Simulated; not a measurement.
Input of the run:

```
crystal:
  lattice:
    - [4.112287, 0.0, 0.0]
    - [0.0, 4.112287, 0.0]
    - [0.0, 0.0, 4.112287]
  atoms:
    - { symbol: Gd, position: [0.0, 0.0, 0.0], spin: 7.19 }
    - { symbol: Cu, position: [0.0, 0.5, 0.5] }
    - { symbol: Cu, position: [0.5, 0.0, 0.5] }
    - { symbol: Cu, position: [0.5, 0.5, 0.0] }
    - { symbol: B, position: [0.5, 0.5, 0.5] }
kpoints:
  mp_grid: { grid: [5, 5, 5], shift: [0, 0, 0] }
magnetization:
  spin_polarized: true
scf:
  occupations: { method: fermi_dirac, width: 0.0309 }
hamiltonian:
  pseudopotentials: { kind: paw }
  xc: pbe0
basis:
  ecutwfc: 420
  fft_grid_basis: typed
output:
  forces: true
  stress: true
  eigenvalues: true
  bader: true
  populations: true
  elf: true
  write_potential: true
  volumetric_format: npy
  dos:
    e_range: [-12, 8]
    de: 0.05
    projected: { site_lists: { B: [B], Cu: [Cu], Gd: [Gd] } }
```

What does the calculation give for the electronic structure?

It is a metal. The density of states at the Fermi level is about 1.1 per eV and cell (mean within 0.25 eV), or 0.22 per atom. By projected weight, the states within 0.3 eV of the Fermi level are Gd 5d (65 %) and Cu 3d (15 %). At the Fermi level spin up gives about 0.84 and spin down about 0.24 states per eV, a polarisation (up − down)/(up + down) of about 0.6. The two spin channels differ: the cell has a net moment of 7.6 μB, with spin up in the majority.

The structure was built from a prototype or by substitution, so it need not be a known phase. Spin-orbit coupling is left out, which matters for Gd.

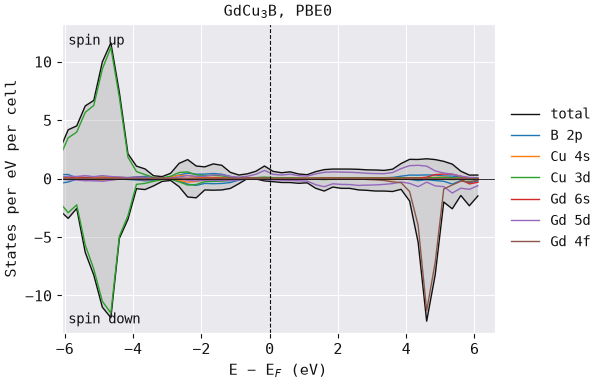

Density of states. Energies are counted from the Fermi level. The partial curves are projected on Löwdin-orthogonalised atomic shells. Spin-down states are drawn negative.

Run time: the calculation behind this (5 atoms in its input) took 5.2 min (wall time) on 2 threads (processor not recorded). The program was a development build.
